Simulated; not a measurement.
## Geometry relaxation of VBr4 (part 1 of 3)

System: VBr4 (R-3m, 5 atoms in the cell).
Method: DFT PBE, scalar-relativistic, plane waves, PAW, spin-polarised.

The structure was made by a generator, so it may or may not be a known phase. Figures and captions count atoms from 1; the log counts them from 0 in places.

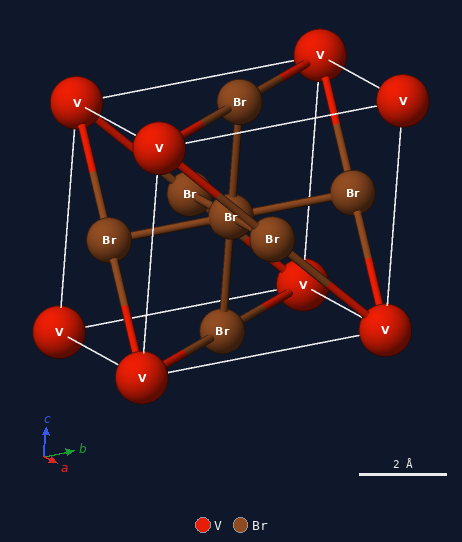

Figure 1. The structure as given in the input (ball-and-stick view of the cell of the calculation, seen slightly off an axis). An atom can appear more than once, as a periodic image.

### The input
```yaml
crystal:
  lattice:
    - [3.60990297, 2.08417845, 3.95591894]
    - [-3.60990297, 2.08417845, 3.95591894]
    - [0.0, -4.1683569, 3.95591894]
  atoms:
    - { symbol: V, position: [0.0, 0.0, 0.0], spin: 2.0 }
    - { symbol: Br, position: [0.5, 0.5, 0.0] }
    - { symbol: Br, position: [0.0, 0.5, 0.5] }
    - { symbol: Br, position: [0.5, 0.0, 0.5] }
    - { symbol: Br, position: [0.5, 0.5, 0.5] }
basis:
  ecutwfc: 420
kpoints:
  mp_grid: { grid: [3, 3, 3] }
hamiltonian:
  xc: pbe
scf:
  occupations: { method: gaussian, width: 0.1 }
  lower_state_search: "off"
output:
  forces: true
  stress: true
  eigenvalues: true
  populations: true
magnetization:
  spin_polarized: true
relax:
  adjacent_minimum: "off"
  f_tol: 0.04
  max_steps: 70
  cell: { stress_tol: 0.4 }
```

Run on 1 thread of Intel Xeon (Sapphire Rapids), 16 GiB of memory available, shared host.

Launched with:
```bash
dft run input.yaml --threads 1 --pin off --max-ram 2560MiB --backend cpu --events-out ev --progress --plain --runs-dir out
```

### Log
```
Engine: dft, x86_64-unknown-linux-gnu
Pseudopotentials: kind: paw
Pseudopotential: V, paw, valence charge 13, recommended cutoff 420 eV (normal), V.paw
Pseudopotential: Br, paw, valence charge 7, recommended cutoff 420 eV (normal), Br.paw
Functional definition: PBE
  parameter kappa = 0.804
  parameter beta = 0.06672455060314922
  exchange = pbe_x(kappa = kappa, mu = beta*pi^2/3)
  correlation = pbe_c(beta = beta)
Crystal: 5 atoms, lattice volume = 178.578 Å³
Basis set: ecut = 420 eV, 3487 PW (Γ), exchange–correlation on 80×80×80 points (8 copies of the dense FFT grid, shifted against one another)
Bands: 27, of which v1, the nominal top of the filled ones, is band 21 counted from 1 (20 counted from 0)
Symmetry: 12 space group operations
Space group: R-3m (ITA 166), of the structure as read, at distance tolerance 5.6e-5 Å
Magnetic group: BNS 166.97 (UNI 1327), of the structure as read, at distance tolerance 5.6e-5 Å
k-points: 6 of 27
Non-local potential: V, projectors of the file, l = 0: 3, l = 1: 2, l = 2: 3, l = 3: 1
Non-local potential: Br, projectors of the file, l = 0: 2, l = 1: 2, l = 2: 2
PAW form: soft (Blöchl's): semilocal exchange-correlation on the pseudo side does not see the compensation charge
PAW one-centre angular grid: V, 590 points (default); XC on 64 Gauss nodes
PAW one-centre angular grid: Br, 110 points (default); XC on 64 Gauss nodes
Initial density: superposition of atomic densities (chi_scale 0.1, normalization cell, long waves kept (reshape's long-wave potential 0.04 eV rms))
Starting moments: Σ|m| = 2 μB on 1 of 5 sites
Initial wavefunctions: pseudopotential atomic-orbital guess
Functional: x = pbe(κ = 0.804, μ = 0.2195149727645171), c = pbe(β = 0.06672455060314922)
SCF iter   1: F=—  HF=-14054.117022 eV  |F-HF|=—  |Δ(HF+E_count)|=         —  Δρ=1.97e-1 (↑1.25e-1 ↓1.97e-1)  dr2=3.63e2  dr2_m=2.30e0  M=0.537 μB ∫|m|=0.636 μB  β_m=0.30  ethr=3.10e-3  ⟨swp⟩=6.7  Hψ=1404  notcnv=0
preconditioner: auto → Kerker (q_TF=auto, 2.135 Å⁻¹)  [metal: Δε(μ)=0.082 eV  Ē_g=6.248 eV  σ=0.100 eV  W_gap=0.42  n_scr=26 (ndim 8)  ℏωp=16.0 eV  f_vac=0.023  D(μ)=6.61/eV (n_scr^D=50)]
spin=Collinear: Kerker preconditioning applied to the charge; magnetization (m = ρ↑ − ρ↓) channel mixes plain (no charge-response kernel on spin).
SCF iter   2: F=—  HF=-14064.500084 eV  |F-HF|=—  |Δ(HF+E_count)|=    1.04e1  Δρ=1.37e-1 (↑1.37e-1 ↓7.32e-2)  dr2=1.23e2  dr2_m=1.78e0  M=0.315 μB ∫|m|=0.317 μB  β_m=0.30  ethr=3.10e-3  ⟨swp⟩=8.2  Hψ=1384  notcnv=0  defer=16
SCF iter   3: F=—  HF=-14047.795717 eV  |F-HF|=—  |Δ(HF+E_count)|=    1.67e1  Δρ=1.06e-1 (↑1.06e-1 ↓6.20e-2)  dr2=9.23e1  dr2_m=8.60e-1  M=0.376 μB ∫|m|=0.377 μB  β_m=0.30  ethr=3.10e-3  ⟨swp⟩=4.8  Hψ=902  notcnv=0  defer=13
SCF iter   4: F=—  HF=-14040.552075 eV  |F-HF|=—  |Δ(HF+E_count)|=    7.24e0  Δρ=5.30e-2 (↑2.88e-2 ↓5.30e-2)  dr2=2.98e0  dr2_m=2.57e0  M=2.927 μB ∫|m|=2.956 μB  β_m=1.00  ethr=3.10e-3  ⟨swp⟩=3.4  Hψ=790  notcnv=0  defer=13
SCF iter   5: F=—  HF=-14040.959481 eV  |F-HF|=—  |Δ(HF+E_count)|=   4.07e-1  Δρ=2.41e-2 (↑2.41e-2 ↓1.53e-2)  dr2=9.67e-1  dr2_m=4.49e-1  M=3.572 μB ∫|m|=3.857 μB  β_m=1.00  ethr=3.10e-3  ⟨swp⟩=3.4  Hψ=487  notcnv=0  defer=4
SCF iter   6: F=—  HF=-14041.151538 eV  |F-HF|=—  |Δ(HF+E_count)|=   1.92e-1  Δρ=1.44e-2 (↑1.44e-2 ↓8.16e-3)  dr2=6.68e-1  dr2_m=4.01e-2  M=3.275 μB ∫|m|=3.685 μB  β_m=0.30  ethr=2.36e-3  ⟨swp⟩=1.9  Hψ=427  notcnv=0  defer=4
Mixer restart at iter 6: flushing history
spin-set hold released at iteration 6 (site moments contracting): the magnetisation degrees of freedom join the quasi-Newton model from the next iteration; the mixer history was flushed
SCF iter   7: F=—  HF=-14041.426698 eV  |F-HF|=—  |Δ(HF+E_count)|=   2.75e-1  Δρ=2.08e-2 (↑2.08e-2 ↓7.45e-3)  dr2=2.05e0  dr2_m=1.52e-1  M=3.754 μB ∫|m|=4.264 μB  β_m=0.51  ethr=1.63e-3  ⟨swp⟩=2.0  Hψ=405  notcnv=0  defer=4
SCF iter   8: F=—  HF=-14042.124708 eV  |F-HF|=—  |Δ(HF+E_count)|=   6.98e-1  Δρ=3.66e-2 (↑3.66e-2 ↓5.14e-3)  dr2=3.87e0  dr2_m=5.55e-1  M=3.000 μB ∫|m|=3.198 μB  β_m=0.40  ethr=1.63e-3  ⟨swp⟩=3.2  Hψ=781  notcnv=0  defer=4
SCF iter   9: F=—  HF=-14041.928800 eV  |F-HF|=—  |Δ(HF+E_count)|=   1.96e-1  Δρ=2.62e-2 (↑2.62e-2 ↓3.95e-3)  dr2=2.42e0  dr2_m=2.80e-1  M=3.000 μB ∫|m|=3.284 μB  β_m=0.70  ethr=1.63e-3  ⟨swp⟩=2.0  Hψ=508  notcnv=0  defer=6
SCF iter  10: F=—  HF=-14041.753241 eV  |F-HF|=—  |Δ(HF+E_count)|=   1.76e-1  Δρ=8.19e-3 (↑8.19e-3 ↓1.26e-3)  dr2=8.46e-2  dr2_m=2.82e-2  M=3.343 μB ∫|m|=3.805 μB  β_m=0.85  ethr=1.63e-3  ⟨swp⟩=2.6  Hψ=454  notcnv=0  defer=6
SCF iter  11: F=—  HF=-14041.900763 eV  |F-HF|=—  |Δ(HF+E_count)|=   1.48e-1  Δρ=4.50e-2 (↑4.50e-2 ↓6.53e-3)  dr2=7.98e0  dr2_m=8.01e-1  M=4.145 μB ∫|m|=4.820 μB  β_m=0.93  ethr=2.06e-4  ⟨swp⟩=2.5  Hψ=702  notcnv=0  defer=6  recentre
SCF iter  12: F=—  HF=-14041.799462 eV  |F-HF|=—  |Δ(HF+E_count)|=   1.01e-1  Δρ=1.57e-2 (↑1.57e-2 ↓2.61e-3)  dr2=1.06e0  dr2_m=9.78e-2  M=3.014 μB ∫|m|=3.473 μB  β_m=0.85  ethr=2.06e-4  ⟨swp⟩=2.7  Hψ=663  notcnv=0  defer=6
SCF iter  13: F=—  HF=-14041.785567 eV  |F-HF|=—  |Δ(HF+E_count)|=   1.39e-2  Δρ=1.32e-2 (↑1.32e-2 ↓2.20e-3)  dr2=7.67e-1  dr2_m=6.87e-2  M=3.040 μB ∫|m|=3.546 μB  β_m=0.93  ethr=2.06e-4  ⟨swp⟩=1.5  Hψ=452  notcnv=0  defer=6
SCF iter  14: F=—  HF=-14041.765856 eV  |F-HF|=—  |Δ(HF+E_count)|=   1.97e-2  Δρ=7.52e-3 (↑7.52e-3 ↓1.25e-3)  dr2=2.46e-1  dr2_m=2.23e-2  M=3.129 μB ∫|m|=3.702 μB  β_m=0.96  ethr=2.06e-4  ⟨swp⟩=1.5  Hψ=333  notcnv=0  defer=6
SCF iter  15: F=—  HF=-14041.759783 eV  |F-HF|=—  |Δ(HF+E_count)|=   6.07e-3  Δρ=3.25e-3 (↑3.25e-3 ↓5.60e-4)  dr2=4.49e-2  dr2_m=4.19e-3  M=3.199 μB ∫|m|=3.817 μB  β_m=0.98  ethr=2.06e-4  ⟨swp⟩=1.0  Hψ=318  notcnv=0  defer=6
SCF iter  16: F=—  HF=-14041.758613 eV  |F-HF|=—  |Δ(HF+E_count)|=   1.17e-3  Δρ=3.09e-4 (↑3.09e-4 ↓2.48e-5)  dr2=3.30e-4  dr2_m=3.85e-5  M=3.253 μB ∫|m|=3.915 μB  β_m=0.99  ethr=1.09e-4  ⟨swp⟩=1.0  Hψ=318  notcnv=0  defer=6
SCF iter  17: F=—  HF=-14041.758629 eV  |F-HF|=—  |Δ(HF+E_count)|=   1.59e-5  Δρ=8.88e-5 (↑8.88e-5 ↓5.10e-5)  dr2=1.04e-5  dr2_m=4.46e-6  M=3.242 μB ∫|m|=3.914 μB  β_m=1.00  ethr=8.04e-7  ⟨swp⟩=1.1  Hψ=323  notcnv=0  defer=6
SCF iter  18: F=—  HF=-14041.758663 eV  |F-HF|=—  |Δ(HF+E_count)|=   3.40e-5  Δρ=4.10e-4 (↑4.10e-4 ↓4.52e-5)  dr2=6.61e-4  dr2_m=6.48e-5  M=3.245 μB ∫|m|=3.929 μB  β_m=1.00  ethr=2.54e-8  ⟨swp⟩=2.3  Hψ=587  notcnv=0  defer=6
SCF iter  19: F=—  HF=-14041.758649 eV  |F-HF|=—  |Δ(HF+E_count)|=   1.39e-5  Δρ=1.18e-4 (↑1.18e-4 ↓3.14e-5)  dr2=5.15e-5  dr2_m=5.91e-6  M=3.231 μB ∫|m|=3.921 μB  β_m=0.92  ethr=2.54e-8  ⟨swp⟩=2.3  Hψ=566  notcnv=0  defer=6
SCF iter  20: F=—  HF=-14041.758649 eV  |F-HF|=—  |Δ(HF+E_count)|=   5.32e-7  Δρ=6.67e-5 (↑6.67e-5 ↓2.16e-5)  dr2=1.27e-5  dr2_m=2.03e-6  M=3.232 μB ∫|m|=3.922 μB  β_m=0.76  ethr=2.54e-8  ⟨swp⟩=1.7  Hψ=342  notcnv=0  defer=6
SCF iter  21: F=—  HF=-14041.758649 eV  |F-HF|=—  |Δ(HF+E_count)|=   9.15e-7  Δρ=4.10e-5 (↑4.10e-5 ↓4.18e-6)  dr2=7.17e-6  dr2_m=6.66e-7  M=3.229 μB ∫|m|=3.929 μB  β_m=0.65  ethr=2.54e-8  ⟨swp⟩=2.4  Hψ=499  notcnv=0  defer=6
SCF iter  22: F=—  HF=-14041.758649 eV  |F-HF|=—  |Δ(HF+E_count)|=   4.62e-8  Δρ=1.71e-5 (↑1.71e-5 ↓1.57e-6)  dr2=1.21e-6  dr2_m=1.14e-7  M=3.228 μB ∫|m|=3.929 μB  β_m=0.56  ethr=1.75e-8  ⟨swp⟩=1.0  Hψ=318  notcnv=0  defer=6
SCF iter  23: F=-14041.758649 eV  HF=-14041.758649 eV  |F-HF|=4.28e-8  |Δ(HF+E_count)|=   2.80e-8  Δρ=3.76e-6 (↑3.76e-6 ↓8.58e-7)  dr2=6.44e-8  dr2_m=5.66e-9  M=3.228 μB ∫|m|=3.929 μB  ethr=2.44e-10  ⟨swp⟩=8.0  Hψ=1418  notcnv=0
SCF 1 converged in 23 iterations: F = -14041.758649 eV  dr2 = 6.44e-8
  greatest PAW one-centre occupation: 1.000 electrons in one spin orbital (limit 2), on the V atom at site 0 (counted from 0), in its partial waves of l = 1
relax step   1: F+E_penalty+E_count = -14041.75864943 eV  Δ(F+E_penalty+E_count) = +0.000e0 eV  max|allowed force component| = 4.113e-29 eV/Å  Δτ_max = 0.0000 Å  P = -0.847 GPa  Ω = 178.578 Å³  (23 SCF iters, dr2 threshold 1.00e-7 eV, accepted)
Crystal: 5 atoms, lattice volume = 174.585 Å³
Basis set: ecut = 420 eV, 3445 PW (Γ), exchange–correlation on 80×80×80 points (8 copies of the dense FFT grid, shifted against one another)
Initial density: handed on by an earlier stage of this run
Starting moments: Σ|m| = 2 μB on 1 of 5 sites; this step starts from the density that it was given
Initial wavefunctions: those handed on with the density
iter 1 solved again at ethr=4.07e-4 eV; its pass at ethr=3.10e-3 eV (dr2=1.67e-1 eV) is discarded
SCF iter   1: F=—  HF=-14041.850906 eV  |F-HF|=—  |Δ(HF+E_count)|=         —  Δρ=6.13e-3 (↑6.13e-3 ↓1.10e-3)  dr2=1.64e-1  dr2_m=1.39e-2  M=3.325 μB ∫|m|=4.056 μB  β_m=0.30  ethr=4.07e-4  ⟨swp⟩=1.0  Hψ=1700  notcnv=0
preconditioner: auto → Kerker (q_TF=auto, 2.143 Å⁻¹)  [metal: Δε(μ)=0.014 eV  Ē_g=7.032 eV  σ=0.100 eV  W_gap=0.08  n_scr=26 (ndim 8)  ℏωp=16.1 eV  f_vac=0.090  D(μ)=11.79/eV (n_scr^D=124)]
spin=Collinear: Kerker preconditioning applied to the charge; magnetization (m = ρ↑ − ρ↓) channel mixes plain (no charge-response kernel on spin).
SCF iter   2: F=—  HF=-14041.868281 eV  |F-HF|=—  |Δ(HF+E_count)|=   1.74e-2  Δρ=1.26e-2 (↑1.26e-2 ↓1.68e-3)  dr2=5.19e-1  dr2_m=6.31e-2  M=3.032 μB ∫|m|=3.635 μB  β_m=0.18  ethr=4.01e-4  ⟨swp⟩=2.0  Hψ=394  notcnv=0  recentre
SCF iter   3: F=—  HF=-14041.848291 eV  |F-HF|=—  |Δ(HF+E_count)|=   2.00e-2  Δρ=1.31e-3 (↑1.31e-3 ↓4.43e-4)  dr2=2.60e-3  dr2_m=6.52e-4  M=3.210 μB ∫|m|=3.918 μB  β_m=0.53  ethr=4.01e-4  ⟨swp⟩=1.5  Hψ=397  notcnv=0
SCF iter   4: F=—  HF=-14041.850942 eV  |F-HF|=—  |Δ(HF+E_count)|=   2.65e-3  Δρ=4.28e-3 (↑4.28e-3 ↓7.08e-4)  dr2=7.48e-2  dr2_m=6.97e-3  M=3.278 μB ∫|m|=4.025 μB  β_m=0.60  ethr=6.34e-6  ⟨swp⟩=2.2  Hψ=636  notcnv=0
SCF iter   5: F=—  HF=-14041.849282 eV  |F-HF|=—  |Δ(HF+E_count)|=   1.66e-3  Δρ=9.55e-4 (↑9.55e-4 ↓2.25e-4)  dr2=4.03e-3  dr2_m=3.41e-4  M=3.218 μB ∫|m|=3.949 μB  β_m=0.66  ethr=6.34e-6  ⟨swp⟩=1.5  Hψ=355  notcnv=0
SCF iter   6: F=—  HF=-14041.849230 eV  |F-HF|=—  |Δ(HF+E_count)|=   5.18e-5  Δρ=1.83e-4 (↑1.83e-4 ↓8.44e-5)  dr2=2.12e-4  dr2_m=1.48e-5  M=3.208 μB ∫|m|=3.926 μB  β_m=0.71  ethr=6.34e-6  ⟨swp⟩=1.0  Hψ=324  notcnv=0
SCF iter   7: F=—  HF=-14041.849246 eV  |F-HF|=—  |Δ(HF+E_count)|=   1.57e-5  Δρ=9.68e-5 (↑9.68e-5 ↓3.24e-5)  dr2=2.16e-5  dr2_m=4.68e-6  M=3.208 μB ∫|m|=3.913 μB  β_m=0.86  ethr=5.16e-7  ⟨swp⟩=1.3  Hψ=328  notcnv=0
SCF iter   8: F=—  HF=-14041.849255 eV  |F-HF|=—  |Δ(HF+E_count)|=   9.11e-6  Δρ=5.95e-5 (↑5.95e-5 ↓1.08e-5)  dr2=9.00e-6  dr2_m=1.55e-6  M=3.214 μB ∫|m|=3.907 μB  β_m=0.83  ethr=5.26e-8  ⟨swp⟩=2.2  Hψ=523  notcnv=0
SCF iter   9: F=—  HF=-14041.849255 eV  |F-HF|=—  |Δ(HF+E_count)|=   1.14e-7  Δρ=5.14e-5 (↑5.14e-5 ↓2.14e-5)  dr2=9.89e-6  dr2_m=1.30e-6  M=3.217 μB ∫|m|=3.908 μB  β_m=0.91  ethr=2.19e-8  ⟨swp⟩=1.0  Hψ=324  notcnv=0
SCF iter  10: F=—  HF=-14041.849256 eV  |F-HF|=—  |Δ(HF+E_count)|=   7.73e-7  Δρ=5.27e-5 (↑5.27e-5 ↓1.39e-5)  dr2=9.26e-6  dr2_m=1.13e-6  M=3.218 μB ∫|m|=3.907 μB  β_m=0.69  ethr=2.19e-8  ⟨swp⟩=1.0  Hψ=324  notcnv=0
SCF iter  11: F=-14041.849256 eV  HF=-14041.849256 eV  |F-HF|=1.60e-8  |Δ(HF+E_count)|=   6.03e-9  Δρ=5.35e-6 (↑5.35e-6 ↓2.83e-6)  dr2=5.36e-8  dr2_m=1.84e-8  M=3.219 μB ∫|m|=3.904 μB  ethr=1.22e-9  ⟨swp⟩=3.8  Hψ=1134  notcnv=0
SCF 2 converged in 11 iterations: F = -14041.849256 eV  dr2 = 5.36e-8
relax step   2: F+E_penalty+E_count = -14041.84925614 eV  Δ(F+E_penalty+E_count) = -9.061e-2 eV  max|allowed force component| = 1.935e-29 eV/Å  Δτ_max = 0.0000 Å  P = -0.527 GPa  Ω = 174.585 Å³  energy of the carried Pulay correction = +3.431e-4 eV  (11 SCF iters, dr2 threshold 5.00e-7 eV, accepted)
[... from here on the SCF iterations and repeated set-up lines of each step are left out, up to the last step ...]
SCF 3 converged in 11 iterations: F = -14042.029968 eV  dr2 = 3.57e-7
relax step   3: F+E_penalty+E_count = -14042.02996828 eV  Δ(F+E_penalty+E_count) = -1.807e-1 eV  max|allowed force component| = 3.702e-29 eV/Å  Δτ_max = 0.0000 Å  P = -0.109 GPa  Ω = 169.611 Å³  energy of the carried Pulay correction = +7.883e-4 eV  (11 SCF iters, dr2 threshold 5.00e-7 eV, accepted)
SCF 4 converged in 14 iterations: F = -14042.175055 eV  dr2 = 5.28e-9
relax step   4: F+E_penalty+E_count = -14042.17505459 eV  Δ(F+E_penalty+E_count) = -1.451e-1 eV  max|allowed force component| = 1.257e-29 eV/Å  Δτ_max = 0.0000 Å  P = +0.153 GPa  Ω = 166.995 Å³  energy of the carried Pulay correction = +1.034e-3 eV  (14 SCF iters, dr2 threshold 5.00e-7 eV, accepted)
SCF 5 converged in 12 iterations: F = -14042.269257 eV  dr2 = 7.81e-8
relax step   5: F+E_penalty+E_count = -14042.26925692 eV  Δ(F+E_penalty+E_count) = -9.420e-2 eV  max|allowed force component| = 4.040e-29 eV/Å  Δτ_max = 0.0000 Å  P = +0.260 GPa  Ω = 166.082 Å³  energy of the carried Pulay correction = +1.129e-3 eV  (12 SCF iters, dr2 threshold 5.00e-7 eV, accepted)
SCF 6 converged in 10 iterations: F = -14042.300769 eV  dr2 = 1.62e-7
```

Run time: the PBE cell relaxation behind this (5 atoms in its input) took 2.1 min of wall time on one thread of Intel Xeon Platinum 8488C (Sapphire Rapids). The machine was shared, so the time is rough. The program was a development build.
